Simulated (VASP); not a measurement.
**WS2: workfunction calculation**

The run: workfunction calculation of WS2 (3 atoms in the cell). Method and program: Kohn-Sham DFT of a periodic cell, SCAN, VASP PAW PBE potentials, recommended, no spin polarisation (VASP 6.6.1).

The run did not end well.

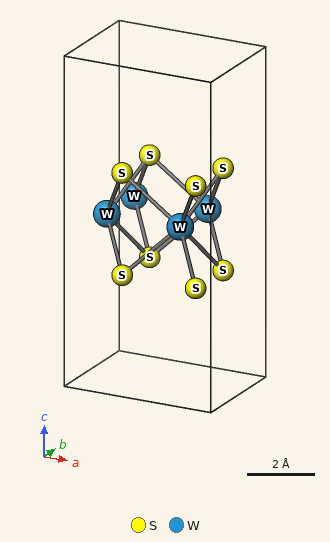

Fig. 1: The input geometry (ball-and-stick view of the 2 × 2 repeat of the cell, with the vacuum cut short, seen slightly off an axis).

INCAR
```
ALGO = Normal
EDIFF = 1E-6
ENCUT = 520
ISIF = 2
ISMEAR = -1
LASPH = True
LCHARG = True
LELF = True
LMIXTAU = True
LREAL = False
LVACPOTAV = True
LVHAR = True
LWAVE = False
METAGGA = SCAN
NELM = 80
PREC = Accurate
SIGMA = 0.05
```

KPOINTS
```
k-points
0
Gamma
  10 10 1
```

POSCAR
```
WS2
1.0
    3.1530000000      0.0000000000      0.0000000000
   -1.5765000000      2.7305780981      0.0000000000
    0.0000000000      0.0000000000     21.1400000000
S W
2 1
Direct
    0.6666666667      0.3333333333      0.4257332072
    0.6666666667      0.3333333333      0.5742667928
    0.3333333333      0.6666666667      0.5000000000
```

Machine: 1 thread of Intel Xeon (Emerald Rapids), 450 GiB of memory available, shared host.

Run as:
```bash
cat potpaw_PBE.64/S/POTCAR potpaw_PBE.64/W_sv/POTCAR > POTCAR
mpirun -np 1 vasp_std > vasp.out
```

OSZICAR
```
N       E                     dE             d eps       ncg     rms          rms(c)
DAV:   1     0.121235135671E+03    0.12124E+03   -0.13975E+04   588   0.124E+03
DAV:   2    -0.829773556847E+02   -0.20421E+03   -0.20170E+03   631   0.271E+02
DAV:   3    -0.987546828683E+02   -0.15777E+02   -0.15736E+02   652   0.787E+01
DAV:   4    -0.990143055382E+02   -0.25962E+00   -0.25896E+00   646   0.112E+01
DAV:   5    -0.990210210640E+02   -0.67155E-02   -0.67084E-02   654   0.182E+00    0.301E+01
DAV:   6    -0.959995469390E+02    0.30215E+01   -0.61410E+00   574   0.229E+01    0.121E+01
DAV:   7    -0.937912818037E+02    0.22083E+01   -0.19661E+00   586   0.923E+00    0.351E+00
DAV:   8    -0.938252946125E+02   -0.34013E-01   -0.91005E-01   562   0.943E+00    0.249E+00
DAV:   9    -0.933544171506E+02    0.47088E+00   -0.26638E-01   487   0.658E+00    0.111E+00
DAV:  10    -0.925778815229E+02    0.77654E+00   -0.11078E-01   485   0.441E+00    0.259E-01
[... 60 further cycles ...]
DAV:  71    -0.913932347665E+02   -0.82420E-02   -0.74329E-03   476   0.837E-01    0.384E-02
DAV:  72    -0.913928833809E+02    0.35139E-03   -0.89135E-04   476   0.403E-01    0.582E-02
DAV:  73    -0.913903012601E+02    0.25821E-02   -0.22559E-03   476   0.501E-01    0.429E-02
DAV:  74    -0.913893466751E+02    0.95459E-03   -0.90571E-04   476   0.313E-01    0.112E-02
DAV:  75    -0.913886884145E+02    0.65826E-03   -0.90413E-05   585   0.969E-02    0.632E-03
DAV:  76    -0.913876104786E+02    0.10779E-02   -0.12542E-04   516   0.127E-01    0.453E-03
DAV:  77    -0.913875849863E+02    0.25492E-04   -0.14414E-05   519   0.516E-02    0.474E-03
DAV:  78    -0.913874742112E+02    0.11078E-03   -0.61681E-06   494   0.334E-02    0.482E-03
DAV:  79    -0.913875481806E+02   -0.73969E-04   -0.15542E-06   358   0.152E-02    0.585E-03
DAV:  80    -0.913879931576E+02   -0.44498E-03   -0.19157E-05   476   0.469E-02
   1 F= -.91387993E+02 E0= -.91387993E+02  d E =-.353776E-10
```

Parts of OUTCAR
```
EDIFF = 1E-6
   ENCUT = 520
   ISIF = 2
   ISMEAR = -1
   LASPH = True
   LREAL = False
   METAGGA = SCAN
   NELM = 80
   PREC = Accurate

 ion  position               nearest neighbor table
   1  0.667  0.333  0.426-   3 2.40   3 2.40   3 2.40
   2  0.667  0.333  0.574-   3 2.40   3 2.40   3 2.40
   3  0.333  0.667  0.500-   1 2.40   2 2.40   1 2.40   2 2.40   1 2.40   2 2.40

  LATTYP: Found a hexagonal cell.
 ALAT       =     3.1530000000
 C/A-ratio  =     6.7047256581

  Lattice vectors:

 A1 = (   3.1530000000,   0.0000000000,   0.0000000000)
 A2 = (  -1.5765000000,   2.7305780981,   0.0000000000)
 A3 = (   0.0000000000,   0.0000000000,  21.1400000000)

Analysis of symmetry for initial positions (statically):
=====================================================================
 Subroutine PRICEL returns:
 Original cell was already a primitive cell.

 Routine SETGRP: Setting up the symmetry group for a
 hexagonal supercell.

 Subroutine GETGRP returns: Found 12 space group operations
 (whereof 12 operations were pure point group operations)
 out of a pool of 24 trial point group operations.

The static configuration has the point symmetry D_3h.

Analysis of symmetry for dynamics (positions and initial velocities):
=====================================================================
 Subroutine PRICEL returns:
 Original cell was already a primitive cell.

 Routine SETGRP: Setting up the symmetry group for a
 hexagonal supercell.

 Subroutine GETGRP returns: Found 12 space group operations
 (whereof 12 operations were pure point group operations)
 out of a pool of 24 trial point group operations.

The dynamic configuration has the point symmetry D_3h.

 Subroutine INISYM returns: Found 12 space group operations
 (whereof 12 operations are pure point group operations),
 and found     1 'primitive' translations

----------------------------------------------------------------------------------------

                                     Primitive cell

  volume of cell :     182.0051

  direct lattice vectors                    reciprocal lattice vectors
     3.153000000  0.000000000  0.000000000     0.317158262  0.183111408  0.000000000
    -1.576500000  2.730578098  0.000000000     0.000000000  0.366222816  0.000000000
     0.000000000  0.000000000 21.140000000     0.000000000  0.000000000  0.047303690

  length of vectors
     3.153000000  3.153000000 21.140000000     0.366222816  0.366222816  0.047303690

  position of ions in fractional coordinates (direct lattice)
     0.666666667  0.333333333  0.425733207
     0.666666667  0.333333333  0.574266793
     0.333333333  0.666666667  0.500000000

  ion indices of the primitive-cell ions
   primitive index   ion index
                 1           1
                 2           2
                 3           3

----------------------------------------------------------------------------------------

 KPOINTS: k-points

Automatic generation of k-mesh.
 Grid dimensions read from file:
 generate k-points for:   10   10    1

 Generating k-lattice:

  Cartesian coordinates                     Fractional coordinates (reciprocal lattice)
     0.031715826  0.018311141  0.000000000     0.100000000 -0.000000000  0.000000000
     0.000000000  0.036622282  0.000000000     0.000000000  0.100000000  0.000000000
     0.000000000  0.000000000  0.047303690     0.000000000  0.000000000  1.000000000

  Length of vectors
     0.036622282  0.036622282  0.047303690

  Shift w.r.t. Gamma in fractional coordinates (k-lattice)
     0.000000000  0.000000000  0.000000000

 Subroutine IBZKPT returns following result:
 ===========================================

 Found     14 irreducible k-points:

 Following reciprocal coordinates:
            Coordinates               Weight
  0.000000  0.000000  0.000000      1.000000
  0.100000  0.000000  0.000000      6.000000
  0.200000  0.000000  0.000000      6.000000
  0.300000  0.000000  0.000000      6.000000
  0.400000  0.000000  0.000000      6.000000
  0.500000 -0.000000  0.000000      3.000000
  0.100000  0.100000  0.000000      6.000000
  0.200000  0.100000  0.000000     12.000000
  0.300000  0.100000  0.000000     12.000000
  0.400000  0.100000  0.000000     12.000000
  0.200000  0.200000  0.000000      6.000000
  0.300000  0.200000  0.000000     12.000000
  0.400000  0.200000  0.000000      6.000000
  0.300000  0.300000  0.000000      6.000000
   k-points           NKPTS =     14   k-points in BZ     NKDIM =     14   number of bands    NBANDS=     17
   number of dos      NEDOS =    301   number of ions     NIONS =      3
   total plane-waves  NPLWV =  92160
   dimension x,y,z NGX =    24 NGY =   24 NGZ =  160
   dimension x,y,z NGXF=    48 NGYF=   48 NGZF=  320
   ions per type =               2   1
   NGX,Y,Z   is equivalent  to a cutoff of  12.65, 12.65, 12.58 a.u.
   NGXF,Y,Z  is equivalent  to a cutoff of  25.31, 25.31, 25.16 a.u.
 SYSTEM =  unknown system
   PREC   = accura    normal or accurate (medium, high low for compatibility)
   ISTART =      0    job   : 0-new  1-cont  2-samecut
   ICHARG =      2    charge: 1-file 2-atom 10-const
   ISPIN  =      1    spin polarized calculation?
   LNONCOLLINEAR =      F non collinear calculations
   LSORBIT =      F    spin-orbit coupling
   LASPH  =      T    aspherical Exc in radial PAW
   ENCUT  =  520.0 eV  38.22 Ry    6.18 a.u.   5.86  5.86 39.31*2*pi/ulx,y,z
   NELM   =     80;   NELMIN=  2; NELMDL= -5     # of ELM steps
   EDIFF  = 0.1E-05   stopping-criterion for ELM
   LREAL  =      F    real-space projection
   EDIFFG = 0.1E-04   stopping-criterion for IOM
   NSW    =      0    number of steps for IOM
   IBRION =     -1    ionic relax: 0-MD 1-quasi-New 2-CG
   NFREE  =      0    steps in history (QN), initial steepest desc. (CG)
   ISIF   =      2    stress and relaxation
   ISYM   =      2    0-nonsym 1-usesym 2-fastsym
   POTIM  = 0.5000    time-step for ionic-motion
   TEBEG  =    0.0;   TEEND  =   0.0 temperature during run
   PSTRESS=    0.0 pullay stress
   NELECT =      26.0000    total number of electrons
   NUPDOWN=      -1.0000    fix difference up-down
   EMIN   =  10.00;   EMAX   =-10.00  energy-range for DOS
   EFERMI =   0.00;   METHOD = LEGACY
   ISMEAR =    -1;   SIGMA  =   0.05  broadening in eV -4-tet -1-fermi 0-gaus
   EFERMI_NEDOS =   21; number of points for ismear=-14 and -15
   IALGO  =     38    algorithm
   IMIX   =      4    mixing-type and parameters
     AMIX     =   0.40;   BMIX     =  1.00
     AMIX_MAG =   1.60;   BMIX_MAG =  1.00
  volume/ion in A,a.u.               =      60.67       409.41
  Fermi-wavevector in a.u.,A,eV,Ry     =   0.855798  1.617224  9.964781  0.732391
  Thomas-Fermi vector in A             =   1.972603
   LORBIT       =      0    0 simple, 1 ext, 2 COOP (PROOUT), +10 PAW based schemes
   METAGGA = SCAN    functional components
   LHFCALC =     F    Hartree Fock is set to
   AEXX    =    0.0000 exact exchange contribution
   IVDW    =     0    specifies the selected vdW correction
   LEPSILON=     F    determine dielectric tensor
   LRPA    =     F    only Hartree local field effects (RPA)
 non-spin polarized calculation
  energy-cutoff  :      520.00
  volume of cell :      182.01
 maximum number of plane-waves:      4924
 NGX is ok and might be reduce to    24
   NGX = 11   NGY = 11   NGZ = 79

 number of electron      25.9999996 magnetization

 Free energy of the ion-electron system (eV)
  ---------------------------------------------------
  ext. energy  EPLUGINS =         0.00000000
  ---------------------------------------------------
  free energy    TOTEN  =       -91.38799316 eV

  energy without entropy =      -91.38799316  energy(sigma->0) =      -91.38799316

 E-fermi :  -1.2517     XC(G=0):  -3.7751     alpha+bet : -3.8362

 val. band max:       -2.3750520972   @ k =   0.0000   0.0000   0.0000
 cond. band min:      -0.0339302364   @ k =   0.3000   0.3000   0.0000
 fundamental gap:      2.3411218608
 Fermi energy:        -1.2516928180

 k-point     1 :       0.0000    0.0000    0.0000
  band No.  band energies     occupation
      1     -77.2794      2.00000
      2     -41.0157      2.00000
      3     -40.8263      2.00000
      4     -40.8263      2.00000
      5     -17.8268      2.00000
      6     -16.0535      2.00000
      7      -9.0163      2.00000
      8      -5.2315      2.00000
      9      -5.2314      2.00000
     10      -4.5176      2.00000
     11      -3.8886      2.00000
     12      -3.8885      2.00000
     13      -2.3751      2.00000
     14       0.9588      0.00000
     15       0.9589      0.00000
     16       1.0358      0.00000
     17       1.0358      0.00000

 k-point     2 :       0.1000    0.0000    0.0000
  band No.  band energies     occupation
      1     -77.2772      2.00000
      2     -41.0081      2.00000
      3     -40.8671      2.00000
      4     -40.8357      2.00000
      5     -17.6472      2.00000
      6     -15.9897      2.00000
      7      -8.8023      2.00000
      8      -5.6700      2.00000
      9      -5.0580      2.00000
     10      -5.0372      2.00000
     11      -4.1571      2.00000
     12      -3.6926      2.00000
     13      -2.4606      2.00000
     14       0.6454      0.00000
     15       0.8618      0.00000
     16       0.8853      0.00000
     17       1.2738      0.00000

 k-point     3 :       0.2000    0.0000    0.0000
  band No.  band energies     occupation
      1     -77.2716      2.00000
      2     -40.9883      2.00000
      3     -40.9725      2.00000
      4     -40.8602      2.00000
      5     -17.1482      2.00000
      6     -15.8131      2.00000
      7      -8.2643      2.00000
      8      -6.5956      2.00000
      9      -5.8762      2.00000
     10      -4.7316      2.00000
     11      -4.6013      2.00000
     12      -3.8256      2.00000
     13      -2.8730      2.00000
     14       0.2225      0.00000
     15       0.6112      0.00000
     16       1.0427      0.00000
     17       1.9236      0.00000

 k-point     4 :       0.3000    0.0000    0.0000
  band No.  band energies     occupation
      1     -77.2648      2.00000
      2     -41.1003      2.00000
      3     -40.9636      2.00000
      4     -40.8903      2.00000
      5     -16.4524      2.00000
      6     -15.5723      2.00000
      7      -8.1272      2.00000
      8      -7.0712      2.00000
      9      -6.7336      2.00000
     10      -5.2915      2.00000
     11      -4.1948      2.00000
     12      -4.0558      2.00000
     13      -3.4539      2.00000
     14       0.3822      0.00000
     15       0.5279      0.00000
     16       1.6130      0.00000
     17       2.4783      0.00000

 k-point     5 :       0.4000    0.0000    0.0000
  band No.  band energies     occupation
      1     -77.2592      2.00000
      2     -41.2017      2.00000
      3     -40.9436      2.00000
      4     -40.9146      2.00000
      5     -15.7874      2.00000
      6     -15.3540      2.00000
      7      -8.7921      2.00000
      8      -7.4049      2.00000
      9      -6.9026      2.00000
     10      -5.6716      2.00000
     11      -4.4566      2.00000
     12      -3.6704      2.00000
     13      -3.4742      2.00000
     14       0.7495      0.00000
     15       0.9086      0.00000
     16       2.0879      0.00000
     17       2.7772      0.00000

 [... the levels of 8 k-points are left out ...]

 k-point    14 :       0.3000    0.3000    0.0000
  band No.  band energies     occupation
      1     -77.2547      2.00000
      2     -41.1546      2.00000
      3     -41.0669      2.00000
      4     -40.9275      2.00000
      5     -15.1975      2.00000
      6     -15.1093      2.00000
      7      -8.2181      2.00000
      8      -8.1114      2.00000
      9      -6.7485      2.00000
     10      -6.2609      2.00000
     11      -5.7591      2.00000
     12      -4.6889      2.00000
     13      -2.3895      2.00000
     14      -0.0339      0.00000
     15       1.4024      0.00000
     16       1.9699      0.00000
     17       3.7443      0.00000

------------------------ aborting loop EDIFF was not reached (unconverged)  ----------------------------

  FORCE on cell =-STRESS in cart. coord.  units (eV):
  Direction    XX          YY          ZZ          XY          YZ          ZX
  --------------------------------------------------------------------------------------
  -------------------------------------------------------------------------------------
  Total        0.1893635      0.1893635     -0.6756173      0.0000000     -0.0000000      0.0000000
  in kB        1.6669529      1.6669529     -5.9474087      0.0000000     -0.0000000      0.0000000
  external PRESSURE =      -0.8711677 kB  Pullay stress =       0.0000000 kB

 VOLUME and BASIS-vectors are now :
 -----------------------------------------------------------------------------
  energy-cutoff  :      520.00
  volume of cell :      182.01
      direct lattice vectors                 reciprocal lattice vectors
     3.153000000  0.000000000  0.000000000     0.317158262  0.183111408  0.000000000
    -1.576500000  2.730578098  0.000000000     0.000000000  0.366222816  0.000000000
     0.000000000  0.000000000 21.140000000     0.000000000  0.000000000  0.047303690

 POSITION                                       TOTAL-FORCE (eV/Angst)
 -----------------------------------------------------------------------------------
      1.57650      0.91019      9.00000        -0.000000      0.000000      0.192850
      1.57650      0.91019     12.14000        -0.000000     -0.000000     -0.192850
     -0.00000      1.82039     10.57000         0.000000      0.000000      0.000000
 -----------------------------------------------------------------------------------
    total drift:                               -0.000003      0.000002     -0.000000

  FREE ENERGIE OF THE ION-ELECTRON SYSTEM (eV)
  ---------------------------------------------------
  free  energy   TOTEN  =       -91.3879931576 eV

  energy  without entropy=      -91.3879931576  energy(sigma->0) =      -91.38799316
```

CONTCAR
```
WS2
   1.00000000000000
     3.1530000000000000    0.0000000000000000    0.0000000000000000
    -1.5765000000000000    2.7305780981000001    0.0000000000000000
     0.0000000000000000    0.0000000000000000   21.1400000000000006
  S               W
     2     1
Direct
     0.6666666667000030    0.3333333332999970    0.4257332071999969
     0.6666666667000030    0.3333333332999970    0.5742667928000031
     0.3333333332999970    0.6666666667000030    0.5000000000000000

  0.00000000E+00  0.00000000E+00  0.00000000E+00
  0.00000000E+00  0.00000000E+00  0.00000000E+00
  0.00000000E+00  0.00000000E+00  0.00000000E+00
```

What the run reported

| quantity | value |
| --- | --- |
| outcome | not converged |
| electrons treated | 26 |
| free energy | −91.3880 eV |
| Fermi energy of the self-consistent step | −1.252 eV |
| gap on the k-point mesh | 2.34 eV |
| largest force (length of the vector) | 0.193 eV/Å |
| wall time | 14 min |
| peak memory | 0.34 GiB |

What went wrong

The run did not converge. Its last values are not results.
